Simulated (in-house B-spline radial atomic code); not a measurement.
# Eu¹⁰⁺: excited configurations

Wanted: excitation energies of Eu¹⁰⁺ as differences of total energies (ΔSCF).

The numbers are computed with in-house B-spline radial atomic code version 1 (Dirac-Hartree-Fock, average of configuration, Fermi nucleus, basis-set limit), except any that are marked as measured or tabulated.

## 1. What is computed

- element: europium (Z = 63)
- charge: +10
- electrons: 53
- configuration: [Kr] 4d10 4f5 5s2
- Hamiltonian: Dirac-Coulomb
- nucleus: Fermi, rms radius 5.112 fm

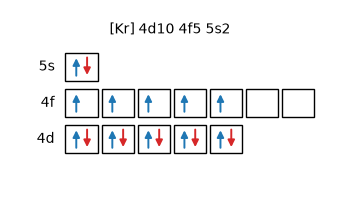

The shells outside the core, filled by Hund's rule for the drawing.

The boxes draw the filling by Hund's rule, which heavy ions in jj coupling don't follow; these runs average over all states of the configuration.

Settings of the run:

```ini
Z = 63
electrons = 53.0
configuration = [Kr] 4d10 4f5 5s2
hamiltonian = dirac
method = hf
spin_polarised = False
nucleus = fermi
rms_radius = 5.1115
mass_number = 153
atomic_mass = 152.921236789
speed_of_light = 137.035999084
```

This reference run was done before. Its total energy is -10819.510970 hartree, and its levels are (the highest eight at most):

```
orbital  occupation  energy (eV)  <r> (bohr)
  4s1/2           2      -552.27      0.5632
  4p1/2           2      -476.64      0.5770
  4p3/2           4      -446.16      0.6033
  4d3/2           4      -320.82      0.6360
  4d5/2           6      -315.21      0.6455
  5s1/2           2      -190.35       1.231
  4f5/2     2.14286      -173.17      0.7404
  4f7/2     2.85714      -172.45      0.7455
```

## 2. [Kr] 4d9 4f5 5s2 7s1

The settings differ from step 1 so:

```diff
@@ -2,3 +2,3 @@
 electrons = 53.0
-configuration = [Kr] 4d10 4f5 5s2
+configuration = [Kr] 4d9 4f5 5s2 7s1
 hamiltonian = dirac
```

Main fields of the result record, rounded:

```text
{
  "status": "converged",
  "scf [iteration, energy, orbital gradient]": [
    [1, -10751.5255319, 1.97],
    [2, -10795.5299312, 1.08],
    [3, -10809.0723073, 0.315],
    [4, -10810.3124136, 0.0937],
    [5, -10810.3844403, 0.0411],
    [6, -10810.4094084, 0.00261],
    [7, -10810.4094713, 0.000142],
    [8, -10810.4094715, 1.27e-05],
    [9, -10810.4094715, 5.85e-07]
  ],
  "energy [hartree]": {"total": -10810.4094715, "kinetic": 11755.0896503, "nuclear": -26167.3869618, "coulomb": 3830.73373828, "exact_exchange": -228.845898222},
  "breit [hartree]": {"gaunt": 10.95801, "retardation": -1.149339, "frequency_dependence": -0.1448834},
  "qed [hartree]": {"self_energy": 7.669492, "uehling": -1.219323, "wichmann_kroll": 0.03751594},
  "recoil [hartree]": 0.02515662,
  "total_with_corrections [hartree]": -10794.2328389,
  "orbitals [hartree, bohr; first row names the columns]": [
    ["name", "occ", "eps", "<r>"],
    ["1s1/2", 2.0, -1800.7912, 0.022315],
    ["2s1/2", 2.0, -306.00213, 0.094489],
    ["2p1/2", 2.0, -289.95886, 0.07915],
    ["2p3/2", 4.0, -266.07265, 0.085837],
    ["3s1/2", 2.0, -74.688155, 0.24807],
    ["3p1/2", 2.0, -67.742519, 0.23817],
    ["3p3/2", 4.0, -62.767575, 0.25077],
    ["3d3/2", 4.0, -50.93947, 0.22325],
    ["3d5/2", 6.0, -49.870924, 0.22721],
    ["4s1/2", 2.0, -21.074703, 0.56062],
    ["4p1/2", 2.0, -18.268764, 0.57387],
    ["4p3/2", 4.0, -17.135536, 0.59969],
    ["4d3/2", 3.6, -12.560187, 0.62881],
    ["4d5/2", 5.4, -12.350753, 0.63794],
    ["4f5/2", 2.1429, -7.0761303, 0.71393],
    ["4f7/2", 2.8571, -7.047406, 0.71849],
    ["5s1/2", 2.0, -7.4695937, 1.202],
    ["7s1/2", 1.0, -2.4339816, 3.4291]
  ],
  "sum_r [bohr^k]": {"-1": 415.3664, "1": 24.75918, "2": 27.79641},
  "energy_minus_base [hartree]": 9.10149889,
  "energy_minus_base_with_corrections [hartree]": 9.099044
}
```

Run time: 2 s. Hardware: 1 thread, shared host.

energy_minus_base is the energy less that of the reference run.

## 3. Configuration [Kr] 4d10 4f4 5s2 9g1

The settings differ from step 2 so:

```diff
@@ -2,3 +2,3 @@
 electrons = 53.0
-configuration = [Kr] 4d9 4f5 5s2 7s1
+configuration = [Kr] 4d10 4f4 5s2 9g1
 hamiltonian = dirac
```

Main fields:

```text
{
  "status": "converged",
  "scf [iteration, energy, orbital gradient]": [
    [1, -10757.8357842, 1.93],
    [2, -10801.0754478, 0.996],
    [3, -10812.8113307, 0.299],
    [4, -10813.9249349, 0.0922],
    [5, -10813.9987756, 0.0374],
    [6, -10814.0208751, 0.00203],
    [7, -10814.0209202, 0.000474],
    [8, -10814.0209214, 4.69e-05],
    [9, -10814.0209214, 2.04e-06],
    [10, -10814.0209214, 1.15e-07]
  ],
  "energy [hartree]": {"total": -10814.0209214, "kinetic": 11758.6551359, "nuclear": -26168.74052, "coulomb": 3826.33427047, "exact_exchange": -230.269807738},
  "breit [hartree]": {"gaunt": 10.9669, "retardation": -1.150666, "frequency_dependence": -0.1448718},
  "qed [hartree]": {"self_energy": 7.668215, "uehling": -1.21912, "wichmann_kroll": 0.03750977},
  "recoil [hartree]": 0.02515703,
  "total_with_corrections [hartree]": -10797.8378017,
  "orbitals [hartree, bohr; first row names the columns]": [
    ["name", "occ", "eps", "<r>"],
    ["1s1/2", 2.0, -1800.7569, 0.022315],
    ["2s1/2", 2.0, -305.9989, 0.0945],
    ["2p1/2", 2.0, -289.94725, 0.07916],
    ["2p3/2", 4.0, -266.06586, 0.08585],
    ["3s1/2", 2.0, -74.798969, 0.24817],
    ["3p1/2", 2.0, -67.847909, 0.23827],
    ["3p3/2", 4.0, -62.878132, 0.25088],
    ["3d3/2", 4.0, -51.037404, 0.22307],
    ["3d5/2", 6.0, -49.970861, 0.22702],
    ["4s1/2", 2.0, -21.254941, 0.56099],
    ["4p1/2", 2.0, -18.463494, 0.57419],
    ["4p3/2", 4.0, -17.330975, 0.59999],
    ["4d3/2", 4.0, -12.695686, 0.62984],
    ["4d5/2", 6.0, -12.485924, 0.63904],
    ["4f5/2", 1.7143, -7.264703, 0.71464],
    ["4f7/2", 2.2857, -7.2361782, 0.71923],
    ["5s1/2", 2.0, -7.645295, 1.2032],
    ["9g7/2", 0.44444, -0.76267036, 9.8711],
    ["9g9/2", 0.55556, -0.76271822, 9.8705]
  ],
  "sum_r [bohr^k]": {"-1": 415.3878, "1": 31.13621, "2": 124.8597},
  "energy_minus_base [hartree]": 5.490049,
  "energy_minus_base_with_corrections [hartree]": 5.49408113
}
```

It took 2.7 s on 1 thread, shared host.

## 4. Configuration [Kr] 4d10 4f4 5s2 8d1

The settings differ from step 3 so:

```diff
@@ -2,3 +2,3 @@
 electrons = 53.0
-configuration = [Kr] 4d10 4f4 5s2 9g1
+configuration = [Kr] 4d10 4f4 5s2 8d1
 hamiltonian = dirac
```

Main fields:

```text
{
  "status": "converged",
  "scf [iteration, energy, orbital gradient]": [
    [1, -10758.6034896, 1.93],
    [2, -10801.3555905, 0.999],
    [3, -10813.3989592, 0.297],
    [4, -10814.5242182, 0.0912],
    [5, -10814.5955092, 0.0383],
    [6, -10814.6179927, 0.00214],
    [7, -10814.6180374, 0.000469],
    [8, -10814.6180384, 4.61e-05],
    [9, -10814.6180384, 2.18e-06],
    [10, -10814.6180384, 1.28e-07]
  ],
  "energy [hartree]": {"total": -10814.6180384, "kinetic": 11759.2508629, "nuclear": -26174.1649206, "coulomb": 3830.57736487, "exact_exchange": -230.281345604},
  "breit [hartree]": {"gaunt": 10.96713, "retardation": -1.150711, "frequency_dependence": -0.1448701},
  "qed [hartree]": {"self_energy": 7.668187, "uehling": -1.219116, "wichmann_kroll": 0.03750965},
  "recoil [hartree]": 0.02515815,
  "total_with_corrections [hartree]": -10798.4347517,
  "orbitals [hartree, bohr; first row names the columns]": [
    ["name", "occ", "eps", "<r>"],
    ["1s1/2", 2.0, -1800.6704, 0.022315],
    ["2s1/2", 2.0, -305.91294, 0.094501],
    ["2p1/2", 2.0, -289.86112, 0.079161],
    ["2p3/2", 4.0, -265.97983, 0.085851],
    ["3s1/2", 2.0, -74.71584, 0.24817],
    ["3p1/2", 2.0, -67.764628, 0.23828],
    ["3p3/2", 4.0, -62.795056, 0.25089],
    ["3d3/2", 4.0, -50.95394, 0.22307],
    ["3d5/2", 6.0, -49.887464, 0.22702],
    ["4s1/2", 2.0, -21.175884, 0.56104],
    ["4p1/2", 2.0, -18.384603, 0.57424],
    ["4p3/2", 4.0, -17.252327, 0.60005],
    ["4d3/2", 4.0, -12.617453, 0.62994],
    ["4d5/2", 6.0, -12.407776, 0.63914],
    ["4f5/2", 1.7143, -7.186605, 0.71503],
    ["4f7/2", 2.2857, -7.1581191, 0.71962],
    ["5s1/2", 2.0, -7.5720618, 1.2035],
    ["8d3/2", 0.4, -1.3631663, 5.8224],
    ["8d5/2", 0.6, -1.3576569, 5.847]
  ],
  "sum_r [bohr^k]": {"-1": 415.4739, "1": 27.10636, "2": 52.72029},
  "energy_minus_base [hartree]": 4.89293194,
  "energy_minus_base_with_corrections [hartree]": 4.89713116
}
```

It took 2.4 s on 1 thread, shared host.

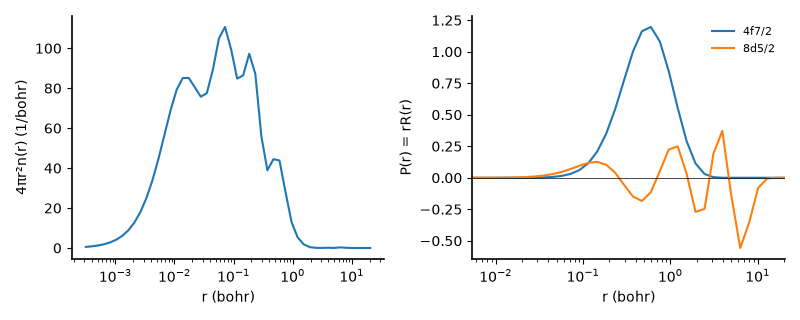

Radial density (left) and the radial functions of 4f7/2, 8d5/2 (right).

Clear maxima of the radial density (full grid of the record): 0.017, 0.072, 0.18, 0.47, 3.9, 6.3 bohr.

X-ray form factor of the spherical density:

```
sinθ/λ (1/Å)  f (electrons)
           0         53.000
         0.1         50.932
         0.2         48.085
         0.3         43.988
         0.4         39.433
         0.6         31.042
         0.8         24.759
           1         20.560
         1.4         15.873
         1.8         12.783
         2.5          8.357
           4          4.747
           6          2.959
```

## 5. Configuration [Kr] 4d10 4f4 5s2 5f1

The settings differ from step 4 so:

```diff
@@ -2,3 +2,3 @@
 electrons = 53.0
-configuration = [Kr] 4d10 4f4 5s2 8d1
+configuration = [Kr] 4d10 4f4 5s2 5f1
 hamiltonian = dirac
```

Main fields:

```text
{
  "status": "converged",
  "scf [iteration, energy, orbital gradient]": [
    [1, -10760.6648623, 1.92],
    [2, -10802.7075431, 1.01],
    [3, -10815.2844007, 0.293],
    [4, -10816.4539563, 0.0874],
    [5, -10816.5393409, 0.0373],
    [6, -10816.5598267, 0.00239],
    [7, -10816.5598809, 0.000263],
    [8, -10816.5598818, 2.2e-05],
    [9, -10816.5598818, 1.19e-06],
    [10, -10816.5598818, 4.64e-08]
  ],
  "energy [hartree]": {"total": -10816.5598818, "kinetic": 11761.1349256, "nuclear": -26196.3863762, "coulomb": 3849.03632903, "exact_exchange": -230.344760132},
  "breit [hartree]": {"gaunt": 10.96639, "retardation": -1.150623, "frequency_dependence": -0.1448633},
  "qed [hartree]": {"self_energy": 7.667985, "uehling": -1.21909, "wichmann_kroll": 0.03750886},
  "recoil [hartree]": 0.02516218,
  "total_with_corrections [hartree]": -10800.3774157,
  "orbitals [hartree, bohr; first row names the columns]": [
    ["name", "occ", "eps", "<r>"],
    ["1s1/2", 2.0, -1800.3159, 0.022315],
    ["2s1/2", 2.0, -305.55259, 0.0945],
    ["2p1/2", 2.0, -289.50213, 0.07916],
    ["2p3/2", 4.0, -265.62023, 0.08585],
    ["3s1/2", 2.0, -74.348432, 0.24818],
    ["3p1/2", 2.0, -67.397857, 0.23828],
    ["3p3/2", 4.0, -62.428376, 0.25089],
    ["3d3/2", 4.0, -50.588118, 0.22308],
    ["3d5/2", 6.0, -49.521577, 0.22703],
    ["4s1/2", 2.0, -20.824476, 0.56134],
    ["4p1/2", 2.0, -18.034629, 0.57461],
    ["4p3/2", 4.0, -16.904139, 0.60047],
    ["4d3/2", 4.0, -12.27173, 0.63066],
    ["4d5/2", 6.0, -12.062579, 0.63991],
    ["4f5/2", 1.7143, -6.8487405, 0.71358],
    ["4f7/2", 2.2857, -6.8205402, 0.71816],
    ["5s1/2", 2.0, -7.2634909, 1.2093],
    ["5f5/2", 0.42857, -3.3071478, 1.9827],
    ["5f7/2", 0.57143, -3.3006293, 1.9878]
  ],
  "sum_r [bohr^k]": {"-1": 415.8267, "1": 23.27118, "2": 19.08815},
  "energy_minus_base [hartree]": 2.95108857,
  "energy_minus_base_with_corrections [hartree]": 2.95446721
}
```

It took 2.2 s on 1 thread, shared host.

## 6. [Kr] 4d10 4f4 5s2 6g1

The settings differ from step 5 so:

```diff
@@ -2,3 +2,3 @@
 electrons = 53.0
-configuration = [Kr] 4d10 4f4 5s2 5f1
+configuration = [Kr] 4d10 4f4 5s2 6g1
 hamiltonian = dirac
```

Main fields:

```text
{
  "status": "converged",
  "scf [iteration, energy, orbital gradient]": [
    [1, -10758.8591011, 1.93],
    [2, -10801.829302, 0.999],
    [3, -10813.764614, 0.297],
    [4, -10814.8830889, 0.0909],
    [5, -10814.9564328, 0.0371],
    [6, -10814.9784152, 0.00201],
    [7, -10814.9784606, 0.000461],
    [8, -10814.9784617, 4.64e-05],
    [9, -10814.9784617, 1.84e-06],
    [10, -10814.9784617, 1.04e-07]
  ],
  "energy [hartree]": {"total": -10814.9784617, "kinetic": 11759.6086143, "nuclear": -26179.9236656, "coulomb": 3835.61164919, "exact_exchange": -230.275059648},
  "breit [hartree]": {"gaunt": 10.96686, "retardation": -1.150664, "frequency_dependence": -0.1448724},
  "qed [hartree]": {"self_energy": 7.66819, "uehling": -1.219116, "wichmann_kroll": 0.03750966},
  "recoil [hartree]": 0.02516025,
  "total_with_corrections [hartree]": -10798.7953914,
  "orbitals [hartree, bohr; first row names the columns]": [
    ["name", "occ", "eps", "<r>"],
    ["1s1/2", 2.0, -1800.5791, 0.022315],
    ["2s1/2", 2.0, -305.82103, 0.0945],
    ["2p1/2", 2.0, -289.76943, 0.07916],
    ["2p3/2", 4.0, -265.88803, 0.08585],
    ["3s1/2", 2.0, -74.620746, 0.24817],
    ["3p1/2", 2.0, -67.669746, 0.23827],
    ["3p3/2", 4.0, -62.69993, 0.25088],
    ["3d3/2", 4.0, -50.859273, 0.22307],
    ["3d5/2", 6.0, -49.792717, 0.22701],
    ["4s1/2", 2.0, -21.075671, 0.56099],
    ["4p1/2", 2.0, -18.2843, 0.57419],
    ["4p3/2", 4.0, -17.151755, 0.59999],
    ["4d3/2", 4.0, -12.516602, 0.62988],
    ["4d5/2", 6.0, -12.306844, 0.63908],
    ["4f5/2", 1.7143, -7.0862208, 0.71509],
    ["4f7/2", 2.2857, -7.0577199, 0.71969],
    ["5s1/2", 2.0, -7.4709699, 1.2045],
    ["6g7/2", 0.44444, -1.7202507, 3.8378],
    ["6g9/2", 0.55556, -1.7203862, 3.8373]
  ],
  "sum_r [bohr^k]": {"-1": 415.5654, "1": 25.10775, "2": 31.36672},
  "energy_minus_base [hartree]": 4.53250862,
  "energy_minus_base_with_corrections [hartree]": 4.53649142
}
```

Run time: 2.5 s. Hardware: 1 thread, shared host.

## 7. Run with [Kr] 4d9 4f5 5s2 8p1

The settings differ from step 6 so:

```diff
@@ -2,3 +2,3 @@
 electrons = 53.0
-configuration = [Kr] 4d10 4f4 5s2 6g1
+configuration = [Kr] 4d9 4f5 5s2 8p1
 hamiltonian = dirac
```

Main fields:

```text
{
  "status": "converged",
  "scf [iteration, energy, orbital gradient]": [
    [1, -10750.5145301, 1.96],
    [2, -10794.7411702, 1.06],
    [3, -10808.1945768, 0.309],
    [4, -10809.4319621, 0.0957],
    [5, -10809.5062772, 0.0414],
    [6, -10809.5311877, 0.00261],
    [7, -10809.5312526, 0.000504],
    [8, -10809.5312537, 5.64e-05],
    [9, -10809.5312537, 3.26e-06],
    [10, -10809.5312537, 1.75e-07]
  ],
  "energy [hartree]": {"total": -10809.5312537, "kinetic": 11754.0991332, "nuclear": -26159.7902778, "coulomb": 3824.98369997, "exact_exchange": -228.823809144},
  "breit [hartree]": {"gaunt": 10.9578, "retardation": -1.149357, "frequency_dependence": -0.1449145},
  "qed [hartree]": {"self_energy": 7.66866, "uehling": -1.219194, "wichmann_kroll": 0.03751206},
  "recoil [hartree]": 0.02515275,
  "total_with_corrections [hartree]": -10793.3555921,
  "orbitals [hartree, bohr; first row names the columns]": [
    ["name", "occ", "eps", "<r>"],
    ["1s1/2", 2.0, -1800.9057, 0.022315],
    ["2s1/2", 2.0, -306.11428, 0.094489],
    ["2p1/2", 2.0, -290.07221, 0.07915],
    ["2p3/2", 4.0, -266.18591, 0.085837],
    ["3s1/2", 2.0, -74.798389, 0.24808],
    ["3p1/2", 2.0, -67.854211, 0.23817],
    ["3p3/2", 4.0, -62.879179, 0.25076],
    ["3d3/2", 4.0, -51.051368, 0.22324],
    ["3d5/2", 6.0, -49.982793, 0.2272],
    ["4s1/2", 2.0, -21.182045, 0.56065],
    ["4p1/2", 2.0, -18.378041, 0.5738],
    ["4p3/2", 4.0, -17.244591, 0.5996],
    ["4d3/2", 3.6, -12.669011, 0.62869],
    ["4d5/2", 5.4, -12.459492, 0.63781],
    ["4f5/2", 2.1429, -7.184343, 0.71339],
    ["4f7/2", 2.8571, -7.1555695, 0.71793],
    ["5s1/2", 2.0, -7.5679354, 1.2018],
    ["8p1/2", 0.33333, -1.5733445, 5.1909],
    ["8p3/2", 0.66667, -1.5467536, 5.2815]
  ],
  "sum_r [bohr^k]": {"-1": 415.2458, "1": 26.57657, "2": 45.44352},
  "energy_minus_base [hartree]": 9.97971661,
  "energy_minus_base_with_corrections [hartree]": 9.97629076
}
```

Run time: 2.3 s. Hardware: 1 thread, shared host.

## 8. All configurations in order

| net move | configuration | energy above the reference (eV) | with Breit, QED, recoil (eV) | largest <r> (bohr) |
| --- | --- | --- | --- | --- |
| 4f → 5f | [Kr] 4d10 4f4 5s2 5f1 | 80.303 | 80.395 | 1.99 |
| 4f → 6g | [Kr] 4d10 4f4 5s2 6g1 | 123.34 | 123.44 | 3.84 |
| 4f → 8d | [Kr] 4d10 4f4 5s2 8d1 | 133.14 | 133.26 | 5.85 |
| 4f → 9g | [Kr] 4d10 4f4 5s2 9g1 | 149.39 | 149.50 | 9.87 |
| 4d → 7s | [Kr] 4d9 4f5 5s2 7s1 | 247.66 | 247.60 | 3.43 |
| 4d → 8p | [Kr] 4d9 4f5 5s2 8p1 | 271.56 | 271.47 | 5.28 |

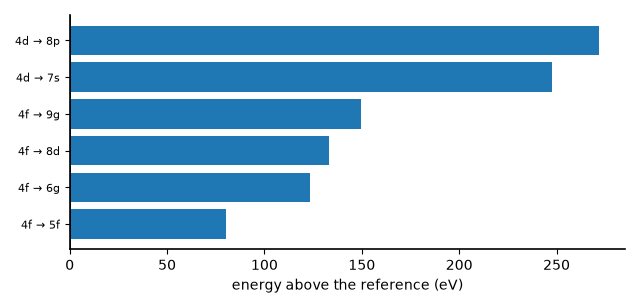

Energy of each configuration above the reference.

Quantum defects of the promoted electron, δ = n − ζ/√(−2ε) with ζ = 11 and ε its orbital energy in hartree:

| promotion | δ |
| --- | --- |
| 4f → 6g | 0.070 |
| 4f → 8d | 1.330 |
| 4f → 9g | 0.094 |
| 4d → 7s | 2.014 |
| 4d → 8p | 1.764 |

The lowest of them is 4f → 5f at 80.303 eV and the highest 4d → 8p at 271.56 eV. Koopmans' estimate of the ionisation threshold is 172.45 eV; 2 configurations exceed it by over 2 % and could autoionise. Of those tabulated, the defect is largest for 7s (2.01) and least for 6g (0.07): low angular momentum penetrates the core, high angular momentum stays outside it. Two partly filled shells share a symmetry and can mix in the average, which may lower the energy, for: 4f → 5f. These are averages over configurations, without correlation, not spectroscopic levels.
